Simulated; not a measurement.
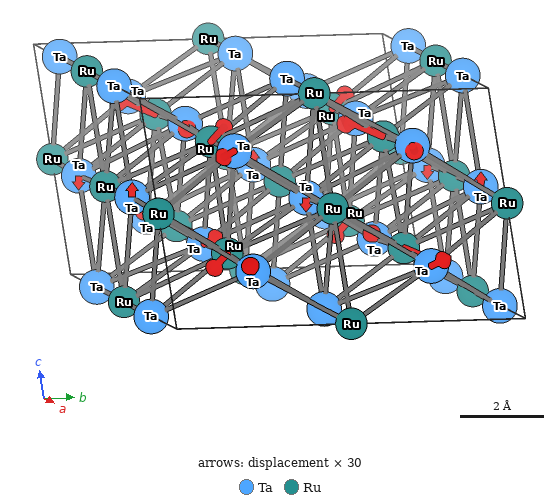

A relaxation of solid Ta8Ru7 (a generated structure, set up in P1) (coarse preliminary run). The starting structure is drawn; red arrows show the displacements (the part carried along by the change of the cell is left out), magnified 30 times.

A ball-and-stick model of the conventional cell (2 times the calculation's cell), seen slightly off an axis. Lengths and directions refer to the drawn axes.

Case: 1 of 8 Ru atoms taken out at random, relaxed further on a centred mesh.

The calculation used DFT PBEsol, scalar-relativistic, plane waves, PAW. (plane-wave cutoff 420 eV; k-point mesh 4 × 4 × 4; occupations gaussian; smearing width 0.1 eV; no spin polarisation; cell and atoms relaxed; force threshold 0.04 eV/Å; at most 25 steps)

**Atoms of which element are displaced furthest, and by how much?**

Ruthenium: up to 0.051 Å, against 0.032 Å for tantalum.

**Describe the change and its energy.**

The energy falls by 24.6 meV per cell of the calculation in 4 accepted moves (5 points after the start). Largest force component: 0.087 eV/Å at the start, 0.019 eV/Å at the end. Pressure: −0.49 GPa at the start and −0.04 GPa at the end. The SCF was repeated once at an unchanged geometry on a basis and grid sized afresh for the cell, which shifted the energy by 0.2 meV per cell of the calculation at most. The largest moves relative to the cell, 0.051 Å, are those of Ru atoms. By element the largest moves are Ru 0.051 Å, Ta 0.032 Å. Cell: a 10.788 → 10.783 Å (0.0 %), b 8.698 → 8.761 Å (+0.7 %), c 6.391 → 6.284 Å (−1.7 %), β 126.2° → 125.7°. Volume −0.3 %. Some distances before and after: Ru–Ru 3.269 → 3.150 Å, Ta–Ta 3.087 → 3.019 Å, Ta–Ta 3.123 → 3.178 Å, Ru–Ru 3.197 → 3.142 Å. The space group (tolerance 0.01 Å) goes from C2/m (No. 12) to I4/mmm (No. 139).

The PBEsol cell relaxation behind this (15 atoms in its input) took 2.9 min of wall time on 4 threads of Intel Xeon Platinum 8488C (Sapphire Rapids), with a peak memory of 1.5 GiB. The command was `dft run input.yaml --threads 4 --pin off --max-ram 9216MiB --backend cpu --events-out ev --progress --plain --runs-dir out`. The host was shared, so the time is rough. The program was a development build.
